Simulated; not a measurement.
# Single-point calculation, with input and output: C2H7AlO (charge +1)

C2H7AlO, charge +1, multiplicity 2, computed with HF/3-21G, UHF.

The geometry is that of the parent species in another charge or spin state. The geometry comes from this level: PBE0-D4/def2-TZVP.

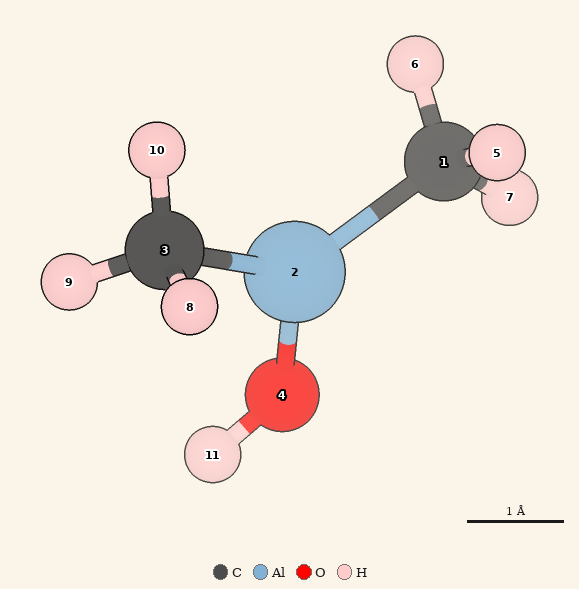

Fig. 1: The structure as given in the input (ball-and-stick view, seen at a tilt; atoms are numbered from 1 in the order of the input). Sticks mark near contacts. Bond lengths as drawn: Al–C 1.95 Å, Al–O 1.70 Å, C–H 1.09 to 1.10 Å and H–O 0.96 Å.

Input file
```yaml
crystal:
  periodic: [false, false, false]
  atoms:
    - {symbol: C, position_ang: [-0.015900, 1.513700, -1.055700]}
    - {symbol: Al, position_ang: [-0.229400, -0.242300, -0.246600]}
    - {symbol: C, position_ang: [0.537500, -0.754200, 1.475800]}
    - {symbol: O, position_ang: [-1.135900, -1.369900, -1.148400]}
    - {symbol: H, position_ang: [1.037800, 1.807200, -1.105000]}
    - {symbol: H, position_ang: [-0.523000, 2.283700, -0.464200]}
    - {symbol: H, position_ang: [-0.425500, 1.548200, -2.067700]}
    - {symbol: H, position_ang: [1.530400, -1.197100, 1.337200]}
    - {symbol: H, position_ang: [-0.068800, -1.495100, 2.004500]}
    - {symbol: H, position_ang: [0.667000, 0.108000, 2.136200]}
    - {symbol: H, position_ang: [-1.308600, -2.259500, -0.845500]}
basis:
  gaussian:
    orbitals: 3-21G.json
total_charge: 1
magnetization:
  spin_polarized: true
  initial_magnetization: 1
hamiltonian:
  xc: hf
accuracy: high
output: {orbitals: {seedname: orbitals}}
```

Command:
```bash
dft run molecule.yaml --threads 1 --pin off --max-ram 3480MiB --events-out events.jsonl --progress --plain --runs-dir runs
```

Output
```
Functional definition: HF
  name "HF"
  exchange = exact_x
  correlation = 0
1255 factors; integrals over basis functions are off by at most 1.2e-8 eV
mean field evaluation 1: about -10719.7453 eV, gradient 3.8e1 eV
mean field evaluation 2: about -10719.8880 eV, gradient 3.8e1 eV
mean field evaluation 4: about -10725.2255 eV, gradient 2.9e0 eV
mean field evaluation 8: about -10725.3345 eV, gradient 5.3e-1 eV
mean field evaluation 16: about -10725.3436 eV, gradient 1.1e-5 eV
mean field evaluation 32: about -10725.3187 eV, gradient 4.4e-1 eV
mean field evaluation 64: about -10722.3865 eV, gradient 1.4e1 eV
mean field evaluation 96: about -10719.7447 eV, gradient 3.8e1 eV
mean field -10725.34360230 eV, -394.1491074857 hartree, gradient 3.5e-8 eV, S^2 0.810902; 1 other end points of the search recorded, 0 dependent functions left out
reference -10725.34360230 eV, -394.1491074857 hartree; 20, 19 occupied and 34, 35 virtual orbitals, 1255 factors
Total energy: -10725.34360230 eV, -394.1491074857 hartree
```

Key numbers

| quantity | value |
| --- | --- |
| outcome | converged |
| total energy | −394.149107 hartree |
| basis functions | 54 |
| ⟨S²⟩ | 0.811 |
| SCF solution under orbital rotations | stable |
| HOMO (either spin) | −16.59 eV |
| LUMO (either spin) | −8.21 eV |
| hardware | 1 thread of Arm Neoverse V2, 24 GiB of memory available, shared host |
| wall time | 2 s |
| peak memory | 0.15 GiB |
